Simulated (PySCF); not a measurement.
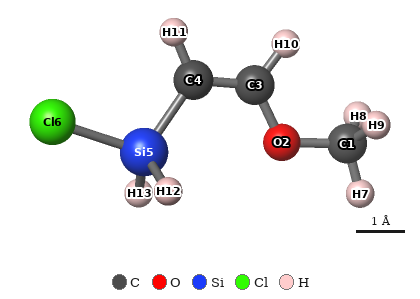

Fig. 1: The structure as given in the input (ball-and-stick view, seen at a tilt; atoms are numbered from 1 in the order of the input). Bond lengths as drawn: Cl–Si 2.08 Å, C–C 1.34 Å, C–H 1.09 to 1.10 Å, C–O 1.34 to 1.40 Å, C–Si 1.85 Å and H–Si 1.49 Å.

# Two runs on C3H7ClOSi

System: C3H7ClOSi.
Method of run 1: TDDFT PBE0/def2-SVPD, vertical, gas phase, core orbitals frozen in the response (PySCF 2.14.0).

The geometry comes from this level: PBE0-D3(BJ)/def2-SVP. Text and figures count atoms from 1; the logs count them from 0 in places.

### Input file, run 1
```
{"job": {"kind": "uv", "xc": "PBE0", "basis": "def2-SVPD", "ip": true}, "charge": 0, "multiplicity": 1}
C     -2.238298    -0.376116     0.534688
O     -0.844674    -0.286659     0.382369
C     -0.371753     0.676607    -0.426109
C      0.939438     0.783404    -0.680541
Si     2.151849    -0.414858     0.048636
Cl     4.055501     0.157941    -0.559998
H     -2.432470    -1.169454     1.267062
H     -2.665090     0.568789     0.913029
H     -2.732943    -0.641342    -0.415694
H     -1.126460     1.357242    -0.846176
H      1.267790     1.591278    -1.338776
H      1.930368    -1.809471    -0.431094
H      2.141864    -0.409753     1.539219
```

The first line tells a small driver script what to run in PySCF; the rest is the geometry in Å.

Command:
```bash
OMP_NUM_THREADS=1 python <driver script> task.json out
```

Hardware: 1 CPU thread, shared host.

### Output (run 1)
```
coarse grid: 11936 points
cycle   1  E = -942.4361677404  dE =  5.266e-01  |g| = 5.121e-01  |ddm| = 5.081e+00
cycle   2  E = -942.4001721006  dE =  3.600e-02  |g| = 6.686e-01  |ddm| = 1.598e+00
cycle   3  E = -942.4935663936  dE = -9.339e-02  |g| = 7.671e-02  |ddm| = 7.945e-01
cycle   4  E = -942.4946463928  dE = -1.080e-03  |g| = 2.692e-02  |ddm| = 1.410e-01
cycle   5  E = -942.4948216474  dE = -1.753e-04  |g| = 6.781e-03  |ddm| = 4.924e-02
cycle   6  E = -942.4948298354  dE = -8.188e-06  |g| = 3.783e-03  |ddm| = 1.323e-02
cycle   7  E = -942.4948335134  dE = -3.678e-06  |g| = 5.929e-04  |ddm| = 6.449e-03
final grid: 106112 points
cycle   8  E = -942.6091163599  dE = -1.851e-05  |g| = 8.846e-03  |ddm| = 8.504e-02
cycle   9  E = -942.6090996676  dE =  1.669e-05  |g| = 1.299e-02  |ddm| = 2.070e-02
cycle  10  E = -942.6091320495  dE = -3.238e-05  |g| = 1.640e-03  |ddm| = 1.206e-02
cycle  11  E = -942.6091327084  dE = -6.589e-07  |g| = 2.293e-04  |ddm| = 2.303e-03
cycle  12  E = -942.6091327198  dE = -1.139e-08  |g| = 1.043e-04  |ddm| = 4.796e-04
cycle  13  E = -942.6091327226  dE = -2.761e-09  |g| = 1.833e-05  |ddm| = 1.520e-04
cycle  14  E = -942.6091327226  dE = -8.822e-11  |g| = 3.832e-06  |ddm| = 4.177e-05
converged SCF energy = -942.6091327226

Static polarisability (au): isotropic 85.154, principal 64.175 74.622 116.664

Singlet excitations
state   eV       nm        f      main configurations
  1   6.0355    205.4   0.15434   H->L+1 0.58, H->L 0.38
  2   6.0619    204.5   0.24525   H->L 0.58, H->L+1 0.38
  3   6.5427    189.5   0.01132   H->L+2 0.95
  4   6.8673    180.5   0.00070   H-2->L 0.89
  5   6.9972    177.2   0.00258   H->L+3 0.91
  6   7.1184    174.2   0.02075   H->L+4 0.93
  7   7.1472    173.5   0.02412   H-1->L 0.98
  8   7.3012    169.8   0.00396   H->L+5 0.88
  9   7.4841    165.7   0.00937   H-1->L+1 0.76, H-1->L+2 0.20
 10   7.5631    163.9   0.01414   H-2->L+1 0.79, H-2->L+2 0.17

Triplet excitations (Tamm-Dancoff, eV): 3.8262 5.9176 6.4382 6.4687
Vertical ionisation energy (delta-SCF) = 8.9759 eV
```

Run 2 used a changed input.

### The two runs side by side

| quantity | run 1 | run 2 |
| --- | --- | --- |
| outcome | converged | converged |
| total energy (hartree) | −942.609133 | −942.920771 |
| HOMO (eV) | −7.06 | −6.79 |
| LUMO (eV) | −0.45 | 0.00 |
| dipole moment (D) | 4.45 | 4.87 |
| lowest excitation (eV) | 6.04 | 6.12 |
| SCF iterations | 14 | 14 |
| strongest computed line (eV) | 6.06 | 6.32 |
| basis functions | 190 | 106 |
| wall time (shared host) | 65 s | 13 s |

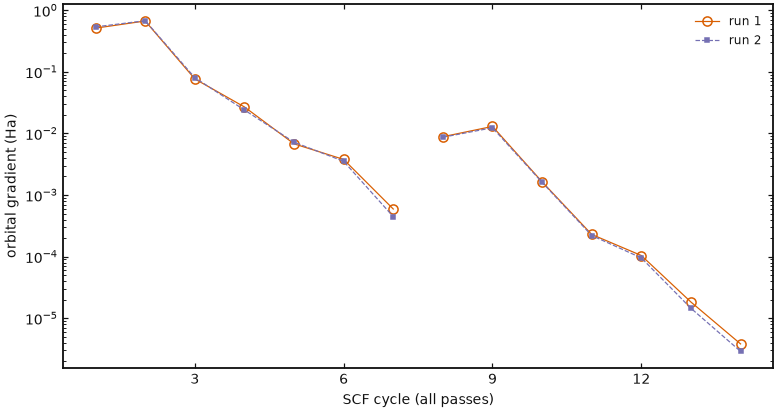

Fig. 2: Convergence of the two runs: orbital gradient against the SCF cycle. A break in a curve parts two SCF passes (coarse and final grid). Run 1 takes 14 cycles in all, and run 2 takes 14.

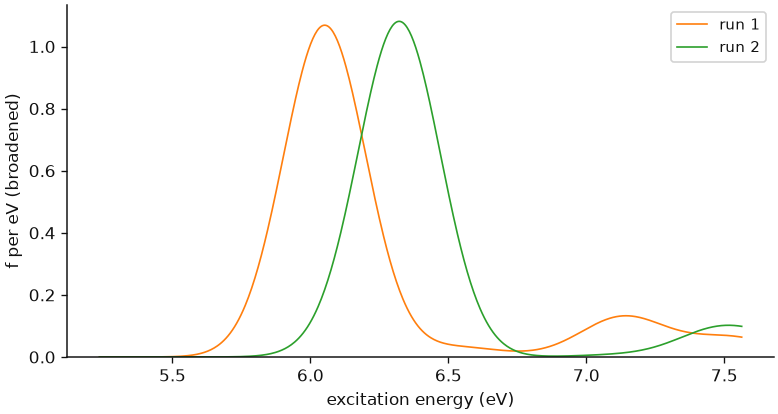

Fig. 3: Absorption of the two runs from their computed states, each broadened by a Gaussian of 0.35 eV full width; the range ends where the shorter list of states ends.

What was changed in the input?

The change (lines with − go, lines with + come):
```diff
-"basis": "def2-SVPD"
-"ip": true
+"basis": "6-31G*"
```

The total energy of run 2 is 195.6 kcal/mol lower, which measures the change of settings and not a stability. The HOMO goes from −7.06 to −6.79 eV. The LUMO goes from −0.45 to 0.00 eV. The dipole moment goes from 4.45 to 4.87 D. The lowest excitation goes from 6.04 to 6.12 eV. The strongest computed line goes from 6.06 to 6.32 eV (the strongest in each run, whichever transition that is). Diffuse functions give room to the loosely bound empty orbitals, which lowers the LUMO. The number of SCF iterations is the same. The basis functions go from 190 to 106.

### Output (run 2)
```
coarse grid: 11936 points
cycle   1  E = -942.9158853245  dE =  5.866e-01  |g| = 5.363e-01  |ddm| = 3.266e+00
cycle   2  E = -942.8842967403  dE =  3.159e-02  |g| = 6.758e-01  |ddm| = 1.122e+00
cycle   3  E = -942.9811524684  dE = -9.686e-02  |g| = 8.037e-02  |ddm| = 6.235e-01
cycle   4  E = -942.9824110704  dE = -1.259e-03  |g| = 2.402e-02  |ddm| = 8.795e-02
cycle   5  E = -942.9825514718  dE = -1.404e-04  |g| = 7.214e-03  |ddm| = 2.933e-02
cycle   6  E = -942.9825616055  dE = -1.013e-05  |g| = 3.526e-03  |ddm| = 9.596e-03
cycle   7  E = -942.9825648675  dE = -3.262e-06  |g| = 4.458e-04  |ddm| = 3.679e-03
final grid: 106112 points
cycle   8  E = -942.9207540334  dE = -1.277e-05  |g| = 8.677e-03  |ddm| = 1.824e-02
cycle   9  E = -942.9207398150  dE =  1.422e-05  |g| = 1.236e-02  |ddm| = 1.507e-02
cycle  10  E = -942.9207700316  dE = -3.022e-05  |g| = 1.606e-03  |ddm| = 9.244e-03
cycle  11  E = -942.9207706525  dE = -6.208e-07  |g| = 2.203e-04  |ddm| = 1.657e-03
cycle  12  E = -942.9207706632  dE = -1.076e-08  |g| = 9.541e-05  |ddm| = 2.833e-04
cycle  13  E = -942.9207706655  dE = -2.306e-09  |g| = 1.452e-05  |ddm| = 8.994e-05
cycle  14  E = -942.9207706656  dE = -5.639e-11  |g| = 2.900e-06  |ddm| = 2.069e-05
converged SCF energy = -942.9207706656

Static polarisability (au): isotropic 67.405, principal 45.228 58.250 98.736

Singlet excitations
state   eV       nm        f      main configurations
  1   6.1224    202.5   0.00546   H->L+1 0.97
  2   6.3228    196.1   0.40056   H->L 0.94
  3   7.1233    174.1   0.00254   H-2->L 0.88
  4   7.4634    166.1   0.02586   H-1->L 0.96
  5   7.4955    165.4   0.00330   H->L+2 0.94
  6   7.6258    162.6   0.00798   H-1->L+1 0.96
  7   7.6734    161.6   0.00763   H-2->L+1 0.96
  8   8.1023    153.0   0.00772   H->L+3 0.84
  9   8.2289    150.7   0.00030   H-3->L 0.85
 10   8.6887    142.7   0.00157   H->L+4 0.88

Triplet excitations (Tamm-Dancoff, eV): 3.8819 6.0066 6.7081 7.1493
```

Hardware for the timed runs behind this: one thread of Arm Neoverse V1. The machines were shared with other jobs.
